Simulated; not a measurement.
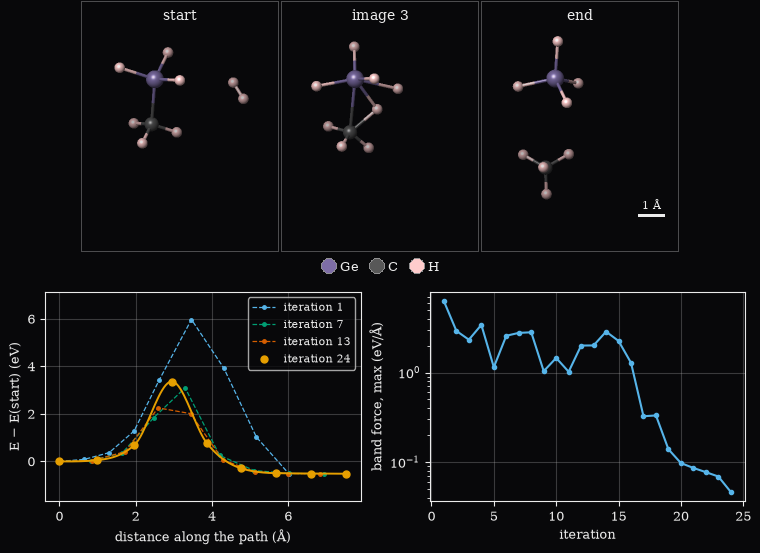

A nudged-elastic-band calculation for CH$_{8}$Ge, made up at the start of CH6Ge and H₂. Images are numbered from 0 (start) to 8 (end). The plot follows the band through its iterations. The picture is a ball-and-stick view, seen at a tilt.

These are results of RKS B3LYP-D4/def2-SVP, not measurements. Run with 7 movable images; climbing image; force threshold 0.05 eV/Å; iteration limit 60; starting path through a guess of the saddle point.

> Judge this run.

The result is final at these settings. The band converged in 24 iterations. The largest component of the band force went from 6.3 to 0.046 eV/Å. The climbing image converged on the top of the path. Its vibrational analysis gives one imaginary mode (1961i cm⁻¹), as a transition state must have. The first iteration put the highest image at 5.98 eV. The highest point, image 3, lies 3.36 eV above the start and 3.88 eV above the end; the end is at −0.52 eV relative to the start.

Limits of the set-up: the start holds two separate molecules, 2.9 Å apart at their closest, whose relative position is a soft coordinate.

Wall-clock times: B3LYP-D4/def2-SVP vibrational analysis, 90 s; B3LYP-D4/def2-SVP path search (10 atoms), 5.4 min. They ran on 2 threads of Arm Neoverse V1. Each time covers all that its run computed. The hosts were shared, and the program was a development build.
